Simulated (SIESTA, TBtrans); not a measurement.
# Green-function transport: 21 atomic layers of InP(001), P-terminated, between Au(100) leads (relaxed at zero bias, lead layers held), part 3 of 3

Aim: how much does the transmission of 21 atomic layers of InP(001), P-terminated, between Au(100) leads (relaxed at zero bias, lead layers held) hang on the level of theory, and what does each level cost? The current runs along the third cell vector; the first and last atoms are layers of the leads.

SIESTA 5.4.2 and TBtrans 5.4.2; PBE, numerical atomic orbitals (DZP), PseudoDojo norm-conserving files converted to PSML; other levels are named step by step (the session's first sound run).

So far, conductance (G₀): step 5 (transmission at zero bias, case PBE, DZP, periodic) 0.00379. Also open channels of the lead: step 5 1.83.

## (6) The junction at zero bias, case basis SZP

This step: PBE, numerical atomic orbitals (SZP), PseudoDojo norm-conserving files converted to PSML; periodic run of the junction (SIESTA 5.4.2).

Changed here: basis SZP. A smaller basis is cheaper as a rule and a larger one more complete; the conductance shows what that is worth. The electrode was run again at this level first.

DEV.fdf

```
SystemLabel DEV
NumberOfAtoms 47
NumberOfSpecies 3
%block ChemicalSpeciesLabel
  1 79 Au
  2 15 P
  3 49 In
%endblock ChemicalSpeciesLabel
LatticeConstant 1.0 Ang
%block LatticeVectors
  4.170000 0.000000 0.000000
  0.000000 4.170000 0.000000
  0.000000 0.000000 57.897189
%endblock LatticeVectors
AtomicCoordinatesFormat Ang
%block AtomicCoordinatesAndAtomicSpecies
  0.000000 0.000000 1.042500 1
  2.085000 2.085000 1.042500 1
  2.085000 0.000000 3.127500 1
  0.000000 2.085000 3.127500 1
  0.000000 0.000000 5.212500 1
  2.085000 2.085000 5.212500 1
  2.085000 0.000000 7.297500 1
  0.000000 2.085000 7.297500 1
  0.000000 0.000000 9.293120 1
  2.085000 2.085000 9.288013 1
  2.085000 -0.000000 11.209142 1
  -0.000000 2.085000 11.584479 1
  0.000000 -0.000000 12.929326 2
  2.085000 -0.000000 14.462944 3
  2.085000 2.085000 15.928268 2
  0.000000 2.085000 17.413929 3
  0.000000 0.000000 18.895051 2
  2.085000 -0.000000 20.393785 3
  2.085000 2.085000 21.890342 2
  0.000000 2.085000 23.395671 3
  0.000000 -0.000000 24.897943 2
  2.085000 -0.000000 26.402723 3
  2.085000 2.085000 27.906106 2
  -0.000000 2.085000 29.409549 3
  -0.000000 -0.000000 30.914245 2
  2.085000 0.000000 32.416473 3
  2.085000 2.085000 33.921742 2
  0.000000 2.085000 35.418236 3
  0.000000 0.000000 36.916962 2
  2.085000 0.000000 38.398045 3
  2.085000 2.085000 39.883832 2
  0.000000 2.085000 41.350201 3
  -0.000000 -0.000000 42.886793 2
  2.085000 -0.000000 44.234043 1
  -0.000000 2.085000 44.612021 1
  -0.000000 -0.000000 46.540124 1
  2.085000 2.085000 46.547588 1
  2.085000 -0.000000 48.564306 1
  0.000000 2.085000 48.562191 1
  0.000000 0.000000 50.599689 1
  2.085000 2.085000 50.599689 1
  2.085000 0.000000 52.684689 1
  0.000000 2.085000 52.684689 1
  0.000000 0.000000 54.769689 1
  2.085000 2.085000 54.769689 1
  2.085000 0.000000 56.854689 1
  0.000000 2.085000 56.854689 1
%endblock AtomicCoordinatesAndAtomicSpecies
XC.Functional GGA
XC.Authors PBE
PAO.BasisSize SZP
PAO.EnergyShift 0.01 Ry
PAO.SplitNorm 0.15
Mesh.Cutoff 300 Ry
ElectronicTemperature 300 K
Spin non-polarized
MaxSCFIterations 200
SCF.MustConverge true
SCF.DM.Tolerance 0.0001
SCF.H.Tolerance 0.001 eV
SCF.Mixer.Method Pulay
SCF.Mixer.Weight 0.05
SCF.Mixer.History 10
WriteMullikenPop 1
%block kgrid.MonkhorstPack
  6 0 0 0.0
  0 6 0 0.0
  0 0 2 0.0
%endblock kgrid.MonkhorstPack
%block TS.Elecs
  Left
  Right
%endblock TS.Elecs
%block TS.Elec.Left
  HS ELEC.TSHS
  DM-init bulk
  chemical-potential Left
  semi-inf-direction -A3
  electrode-position 1
  bulk true
  Eta 0.0001 eV
  Out-of-core true
  tbt.Out-of-core false
%endblock TS.Elec.Left
%block TS.Elec.Right
  HS ELEC.TSHS
  DM-init bulk
  chemical-potential Right
  semi-inf-direction +A3
  electrode-position end -1
  bulk true
  Eta 0.0001 eV
  Out-of-core true
  tbt.Out-of-core false
%endblock TS.Elec.Right
%block TS.ChemPots
  Left
  Right
%endblock TS.ChemPots
%block TS.ChemPot.Left
  mu V/2
  contour.eq
    begin
      C-Left
      T-Left
    end
%endblock TS.ChemPot.Left
%block TS.Contour.C-Left
  part circle
  from -130.0 eV + V/2 to -10 kT + V/2
  points 40
  method g-legendre
%endblock TS.Contour.C-Left
%block TS.Contour.T-Left
  part tail
  from prev to inf
  points 10
  method g-fermi
%endblock TS.Contour.T-Left
%block TS.ChemPot.Right
  mu -V/2
  contour.eq
    begin
      C-Right
      T-Right
    end
%endblock TS.ChemPot.Right
%block TS.Contour.C-Right
  part circle
  from -130.0 eV - V/2 to -10 kT - V/2
  points 40
  method g-legendre
%endblock TS.Contour.C-Right
%block TS.Contour.T-Right
  part tail
  from prev to inf
  points 10
  method g-fermi
%endblock TS.Contour.T-Right
TS.Elecs.Neglect.Principal true
TS.Contours.Eq.Pole 2.5 eV
%block TS.Contours.nEq
  neq
%endblock TS.Contours.nEq
%block TS.Contour.nEq.neq
  part line
  from -|V|/2 - 5 kT to |V|/2 + 5 kT
  delta 0.02 eV
  method mid-rule
%endblock TS.Contour.nEq.neq
Diag.ParallelOverK true
SaveElectrostaticPotential true
DM.UseSaveDM true
SolutionMethod diagon
TS.HS.Save true
```

The run is started by

```
$ OMP_NUM_THREADS=1 mpirun -n 4 siesta DEV.fdf > szp.scf0.out
```

The program printed:

```text
[...]
initatomlists: Number of atoms, orbitals, and projectors:     47   577  1028
siesta: k-grid: Number of k-points = 46
Attempting to read DM from file... Failed...
InitMesh: MESH = 48 x 48 x 640 = 1474560
[...]
iscf     Eharris(eV)        E_KS(eV)     FreeEng(eV)     dDmax    Ef(eV) dHmax(eV)
[...]
scf:   44  -124951.168413  -124951.168412  -124951.186697  0.000072 -2.691074  0.001624
   scf:   45  -124951.168411  -124951.168412  -124951.186698  0.000019 -2.691074  0.001448
   scf:   46  -124951.168411  -124951.168411  -124951.186698  0.000039 -2.691102  0.001006
   scf:   47  -124951.168410  -124951.168411  -124951.186698  0.000021 -2.691094  0.000650
[...]
SCF Convergence by DM+H criterion
max |DM_out - DM_in|         :     0.0000208915
max |H_out - H_in|      (eV) :     0.0006496158
SCF cycle converged after 47 iterations
siesta:         Total = -124951.168411
siesta:         Fermi =      -2.691094
Job completed
```

Wall time 8.7 min (4 MPI ranks of Arm Neoverse V1, shared host); peak memory 1.6 GiB.

This step gave:

* free energy: -124951.1867 eV
* Fermi energy: -2.691 eV
* orbitals: 577
* lead step: -0.03365 eV

Counted from each run's Fermi level, the end layer's on-site energies lie 0.034 eV from those of the bulk electrode, a small step on average. The largest force on an atom between the electrode layers is 0.66 eV/Å.

## (7) Transmission at zero bias, case basis SZP

This step: PBE, numerical atomic orbitals (SZP), PseudoDojo norm-conserving files converted to PSML; Hamiltonian of the periodic cell between leads' self-energies (TBtrans 5.4.2).

TBT.fdf

```
TS.Voltage 0 eV
TBT.HS DEV.TSHS
%block TBT.k
  8 0 0 0.0
  0 8 0 0.0
  0 0 1 0.0
%endblock TBT.k
%block TBT.Contour.line
  from -1.02 eV to 1.02 eV
  delta 0.04 eV
  method mid-rule
%endblock TBT.Contour.line
TBT.T.Bulk true
TBT.DOS.Gf true
TBT.T.Eig 3
TBT.Elecs.Eta 0.0001 eV
%include DEV.fdf
```

The run is started by

```
$ OMP_NUM_THREADS=1 mpirun -n 4 tbtrans TBT.fdf > szp.tbt0.out
```

The program printed:

```text
[set-up: chosen lines alone; mixer, timer, moment and ruler lines and repeats of a warning are left out throughout]
                           *  WELCOME TO TBtrans  *
reinit: Reading from file TBT.fdf
reinit: System Label: DEV
tbt: Number of transport k-points = 34
tbt: Electronic temperature (reference)             =  300.0000 K
tbt: No applied bias
tbt:           >> Electrodes <<
tbt: >> Left
tbt:   Chemical shift                               =    0.000000 eV
tbt:   Electronic temperature                       =  300.000000 K
[...]
tbt:   Electronic temperature                       =  300.000000 K
tbt:   Electrode self-energy imaginary Eta          =  0.1000E-03 eV
ts:              >> TBtrans contour <<
 Left principal cell is perfect!
 Right principal cell is perfect!
Region (31): [A]-device
  [ 9 -- 39 ]
  [ 1 -- 8 ]
  [ 9 -- 14 ]
  [ 40 -- 47 ]
  [ 33 -- 39 ]
Region (6): [TRI] device region
tbt: [memory] sum of electrode and sparse: 8.545 MB
tbt: Estimated file size of DEV.TBT.nc: 3.864 MB
[...]
Currents (ensure entire Fermi function window):
Left -> Right, V [V] / I [A]:  0.00000     V /  0.00000     A
Left -> Right, V [V] / P [W]:  0.00000     V /  0.00000     W
```

It took 59 s on 4 MPI ranks; peak memory 0.21 GiB.

This step gave:

| Quantity | Value |
| --- | --- |
| transmission at the Fermi level | 0.002732 |
| open channels of the lead | 1.828 |
| conductance | 0.002767 G₀ |
| conductance per area | 1.23e12 S/m² |

One spin. Transmission against energy, zero at the Fermi level:

| energy (eV) | transmission |
| --- | --- |
| -1.000 | 0.0694 |
| -0.920 | 0.00902 |
| -0.800 | 0.0101 |
| -0.720 | 0.00833 |
| -0.600 | 0.00661 |
| -0.520 | 0.00570 |
| -0.400 | 0.00448 |
| -0.320 | 0.00380 |
| -0.200 | 0.00310 |
| -0.120 | 0.00284 |
| 0.000 | 0.00273 |
| 0.120 | 0.00305 |
| 0.200 | 0.00362 |
| 0.320 | 0.00558 |
| 0.400 | 0.00838 |
| 0.480 | 0.0129 |
| 0.600 | 0.0159 |
| 0.720 | 0.0139 |
| 0.800 | 0.0162 |
| 0.880 | 0.0249 |
| 1.000 | 0.138 |

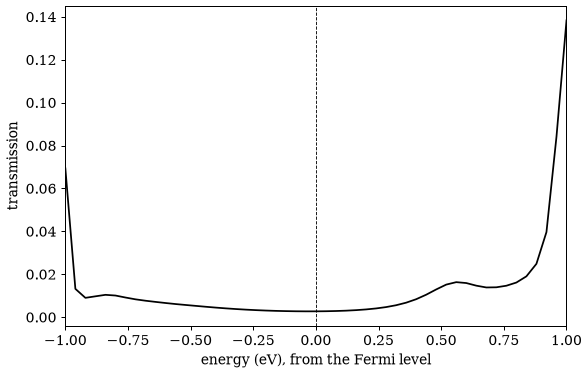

Transmission against energy.

The conductance is 0.00277 G0, 27 % under that of the case PBE, DZP, periodic. At the Fermi level one eigenchannel carries it, with T = 0.0027 (means over the transverse mesh). A single transverse k-point gives 98 % of T at the Fermi level, so the value hangs on the mesh. Per area that is a resistance of 0.811 Ω µm².

## (8) The ladder of levels

This step: transmission of one junction over levels of basis, functional and code, with cost (SIESTA post-processed).

The levels are set side by side. They share one geometry, unless a row names other leads, so they differ by the settings that each row names.

Times from shared hosts. Ladder, by row:

| level | program | T at E_F, sum over listed spins | conductance (G0) | r.m.s. of T(E) from the first row | core-minutes, all zero-bias steps |
| --- | --- | --- | --- | --- | --- |
| PBE, DZP, periodic | TBtrans | 0.003729 | 0.003786 | 0 | 68.67 |
| basis SZP | TBtrans | 0.002732 | 0.002767 | 0.01259 | 39.14 |

1e-10 stands for smaller values and for energies where a level's lead has no channel. Transmission against energy, zero at the Fermi level:

| energy (eV) | PBE, DZP, periodic | basis SZP |
| --- | --- | --- |
| -1.000 | 0.0756 | 0.0694 |
| -0.800 | 0.0106 | 0.0101 |
| -0.600 | 0.00872 | 0.00661 |
| -0.400 | 0.00652 | 0.00448 |
| -0.200 | 0.00443 | 0.00310 |
| 0.000 | 0.00373 | 0.00273 |
| 0.200 | 0.00505 | 0.00362 |
| 0.400 | 0.0121 | 0.00838 |
| 0.600 | 0.0157 | 0.0159 |
| 0.800 | 0.0195 | 0.0162 |
| 1.000 | 0.153 | 0.138 |

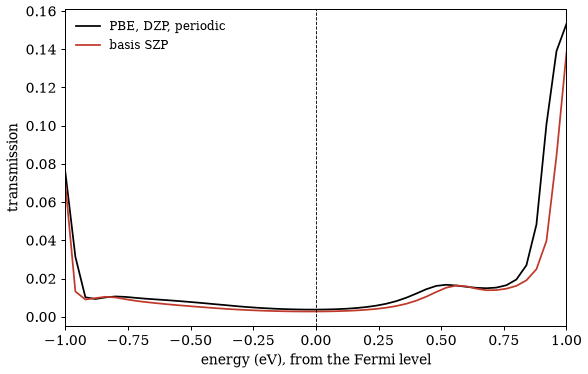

Transmission, plotted against energy.

## (9) Results

```
conductance, PBE, DZP, periodic                                                      : 0.00379 G₀
conductance, basis SZP                                                               : 0.00277 G₀
largest force component left on a free atom in the relaxation shown, at its settings : 0.0611 eV/Å
```

In words: The conductance is 0.00379 G0 by PBE, DZP, periodic and spans 0.00277 (basis SZP) to 0.00379 G0 (PBE, DZP, periodic) over the 2 levels of the ladder counted here; side tests aren't counted. So the choice matters moderately. In the case PBE, DZP, periodic the junction passes 0.21 % of what the lead's channels allow. Among rungs that give a conductance the cost spans 39 to 69 core-minutes on shared hosts, where costs within about 30 % count as alike and the number of cycles enters too; no other level comes within 10 % of the conductance by PBE, DZP, periodic. The transverse mesh and the energy step were not refined, so the conductance is not shown to be converged. The barrier is strained to the lead's lattice, with one termination and registry; semilocal functionals give it too small a gap. Spin-orbit coupling is left out. Of the session's 8 records, 1 is not shown: repeated electrode runs and relaxations, cycles of the same form as earlier ones, some side tests of settings, or summaries that rest on unsound runs.

[Logs are printed without paths, hosts, clocks, repeated set-up lines and the standing remarks that a program may print on its own settings, such as how far it seeks lower states.]

[Hosts, paths, dates, database ids (printed as entryN), source tags and the programs' standing remarks are cut or masked in the printed files.]

[The hand estimate by Mott's formula is printed only where it lies within 25 % of the full integral.]
